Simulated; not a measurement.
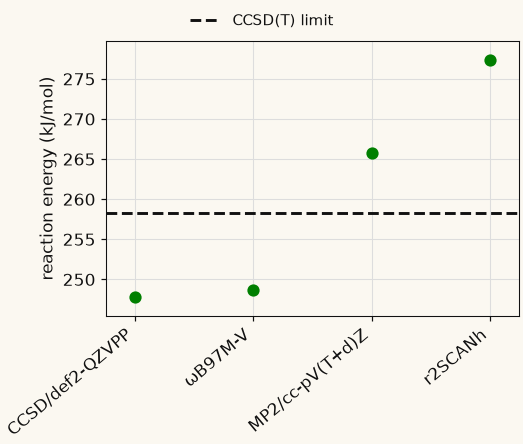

Electronic reaction energy of SiPH₅ ([SiH3]P) → PH₃ (P) + SiH₂ ([SiH2]) [singlet] (SMILES in brackets) at several levels (functionals in def2-TZVPP unless a basis is named), isolated molecules at PBE0-D4 triple-zeta geometries, minima by their frequencies, no zero-point or thermal terms. The line is frozen-core CCSD(T) at the basis limit (scheme: direct). No dispersion term is added to r2SCANh. The distance of CCSD/def2-QZVPP and MP2/cc-pV(T+d)Z to the limit includes basis error. The limit lies 11.5 kJ/mol from CCSD(T)/def2-TZVPP, so the line itself is uncertain by a part of that.

What range do the values span, the line included?

From 247.8 kJ/mol (CCSD/def2-QZVPP) to 277.3 kJ/mol (r2SCANh).

Give the values.

```csv
level,kJ/mol,less CCSD(T) limit
CCSD/def2-QZVPP,247.8,−10.4
ωB97M-V,248.7,−9.6
MP2/cc-pV(T+d)Z,265.7,7.4
r2SCANh,277.3,19.1
CCSD(T) limit,258.3,0.0
```
